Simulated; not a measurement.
# RPA@PBE/STO-3G run of CBrO+ (SMILES [O+]#CBr)

Aim: the energy change on altering one bond length of CBrO+ at RPA@PBE/STO-3G, from 2 runs. 

The calculation is run with an electronic-structure code.

26 further runs of the same task are left out: 21 that didn't finish, 5 set aside as unsound or not needed.

## 1. The molecule

CBrO+ has 3 atoms, charge +1, and is taken as a singlet. As SMILES, `[O+]#CBr`. The shape is that of a GFN2-xTB optimisation.

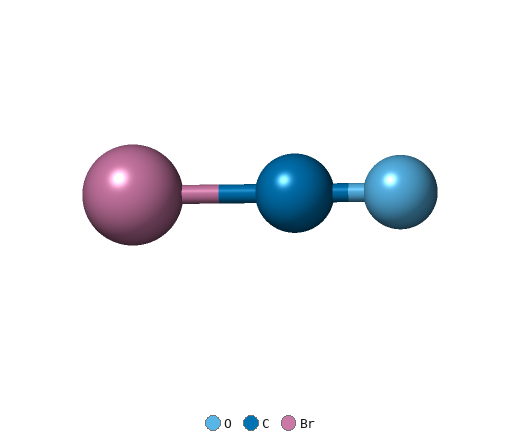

Viewed from a chosen angle; oxygen blue, carbon blue, bromine pink.

## 2. The energy at RPA@PBE/STO-3G

Input file input.yaml:

```yaml
crystal:
  periodic: [false, false, false]
  atoms:
    - {symbol: O, position_ang: [1.129250, 0.192530, 0.642000]}
    - {symbol: C, position_ang: [0.169940, 0.028470, 0.096560]}
    - {symbol: Br, position_ang: [-1.299200, -0.221000, -0.738560]}
basis:
  gaussian:
    orbitals: STO-3G
total_charge: 1
hamiltonian:
  xc: {name: PBE}
correlation:
  method: rpa
  frozen_orbitals: {Br: 9, C: 1, O: 1}
accuracy: high
```

Run with:

```sh
$ dft run input.yaml --threads 1 --pin off --max-ram 2610MiB --events-out events.jsonl --progress --plain --runs-dir runs
```

Output:

```text
Warning: RAYON_NUM_THREADS=1 ignored (pool sized by the plan → 1); use --threads N
Functional definition: PBE
  name "PBE"
  parameter kappa = 0.804
  parameter beta = 0.06672455060314922
  exchange = pbe_x(kappa = kappa, mu = beta*pi^2/3)
  correlation = pbe_c(beta = beta)
402 factors; integrals over basis functions are off by at most 1.8e-8 eV
mean field evaluation 1: about -72297.1009 eV, gradient 3.1e1 eV
mean field evaluation 2: about -72297.0537 eV, gradient 3.1e1 eV
mean field evaluation 4: about -72299.5709 eV, gradient 8.8e0 eV
mean field evaluation 8: about -72299.8336 eV, gradient 1.4e-1 eV
mean field evaluation 16: about -72299.8337 eV, gradient 1.7e-7 eV
mean field -72299.83367042 eV, -2656.9698808006 hartree, gradient 6.0e-9 eV, S^2 0.000000; 0 other end points of the search recorded, 0 dependent functions left out
11 core orbitals not correlated: weight in the atoms' cores, before any rotation towards them, 1.000 or more for the frozen orbitals, at most 0.000 for the correlated occupied ones
reference -72262.74876489 eV, -2655.6070356592 hartree; 13, 13 occupied and 4, 4 virtual orbitals, 402 factors
Total energy: -72269.77355819 eV, -2655.8651920516 hartree
```

It took 1.7 s on 1 thread of Arm Neoverse V1, shared host; peak memory 0.095 GiB.

## 3. The distorted shape, same level

Input file in.yaml:

```yaml
crystal:
  periodic: [false, false, false]
  atoms:
    - {symbol: O, position_ang: [1.496551, 0.254900, 0.850789]}
    - {symbol: C, position_ang: [0.537241, 0.090840, 0.305349]}
    - {symbol: Br, position_ang: [-1.299200, -0.221000, -0.738560]}
basis:
  gaussian:
    orbitals: STO-3G
hamiltonian:
  xc: pbe
accuracy: high
total_charge: 1
correlation:
  method: rpa
  frozen_orbitals: {Br: 9, C: 1, O: 1}
```

Run with:

```sh
$ dft run in.yaml --threads 1 --pin off --max-ram 2610MiB --events-out events.jsonl --progress --plain --runs-dir runs
```

Output:

```text
Warning: RAYON_NUM_THREADS=1 ignored (pool sized by the plan → 1); use --threads N
[... 6 set-up lines as earlier in the session ...]
388 factors; integrals over basis functions are off by at most 1.9e-8 eV
mean field evaluation 1: about -72296.7742 eV, gradient 2.7e1 eV
mean field evaluation 2: about -72296.7173 eV, gradient 2.7e1 eV
mean field evaluation 4: about -72298.4967 eV, gradient 6.0e0 eV
mean field evaluation 8: about -72298.6005 eV, gradient 9.5e-2 eV
mean field evaluation 16: about -72298.6006 eV, gradient 7.5e-8 eV
mean field -72298.60056199 eV, -2656.9245649014 hartree, gradient 7.5e-8 eV, S^2 0.000000; 0 other end points of the search recorded, 0 dependent functions left out
11 core orbitals not correlated: weight in the atoms' cores, before any rotation towards them, 1.000 or more for the frozen orbitals, at most 0.000 for the correlated occupied ones
reference -72261.75352537 eV, -2655.5704612814 hartree; 13, 13 occupied and 4, 4 virtual orbitals, 388 factors
Total energy: -72269.15222463 eV, -2655.8423584643 hartree
```

It took 1.7 s on 1 thread of Arm Neoverse V1, shared host; peak memory 0.095 GiB.

## 4. Results

Level: RPA@PBE/STO-3G, 11 core orbitals frozen.

| quantity | value |
| --- | --- |
| first shape: total energy | -2655.86519 Eh |
| first shape: RPA correlation energy (valence) | -258.2 mEh |
| distorted shape: total energy | -2655.84236 Eh |
| distorted shape: RPA correlation energy (valence) | -271.9 mEh |
| energy change with the C2–Br3 bond stretched from 1.708 to 2.135 Å | 0.621 eV |

With the C2–Br3 bond stretched from 1.708 to 2.135 Å the energy rises by 0.62 eV (59.9 kJ/mol). The first shape isn't relaxed at this level, so the change isn't measured from a minimum. The minimal basis adds a large error of its own.
